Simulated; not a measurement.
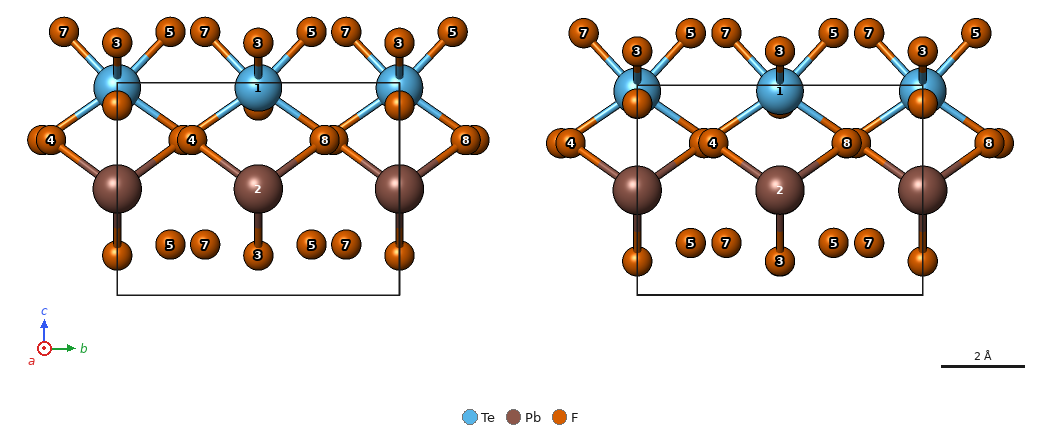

Two geometries of solid TePbF6 (a generated structure, set up in Cm), drawn at one scale. One is the start of a relaxation, the other its converged end. A ball-and-stick model of the conventional cell (2 times the calculation's cell), seen along the a axis. Lengths and directions refer to the drawn axes.

Theory: DFT PBE, scalar-relativistic, plane waves, PAW. (plane-wave cutoff 420 eV; k-point mesh 4 × 4 × 4; occupations gaussian; smearing width 0.02 eV; no spin polarisation; cell relaxed at fixed volume; force threshold 0.01 eV/Å; at most 30 steps)

Which of the two is the end point?

The right one is the relaxed one. An F atom moves most relative to the cell: 0.15 Å along −c. By element the largest moves are F 0.15 Å, Te 0.02 Å. Pb stays in place. The drawn cell changes at constant volume: a 9.562 → 9.574 Å (+0.1 %), b 6.856 → 6.936 Å (+1.2 %), c 5.697 → 5.635 Å (−1.1 %), β 114.9° → 115.1°. Among the contacts that change: F–Pb 2.289 → 2.317 Å, F–Pb 2.300 → 2.326 Å, F–Te 1.952 → 1.977 Å, F–Te 1.939 → 1.962 Å. Bond angles that change, for instance: Te–F–Pb 165.8° → 158.5°, Te–F–Pb 150.8° → 146.7°. The space group stays Cm (No. 8). Over 7 accepted moves (8 points after the start) the energy falls by 4.7 meV per atom. The largest force component goes from 0.48 to 0.0038 eV/Å. The pressure goes from 2.63 to 0.58 GPa. At 1 point the geometry stayed and the basis and grid were re-selected for the new cell (energy shift of 0.1 meV per atom at most each time). Cost: 39 s on 4 threads of Arm Neoverse V2 (shared host), peak memory 0.56 GiB.
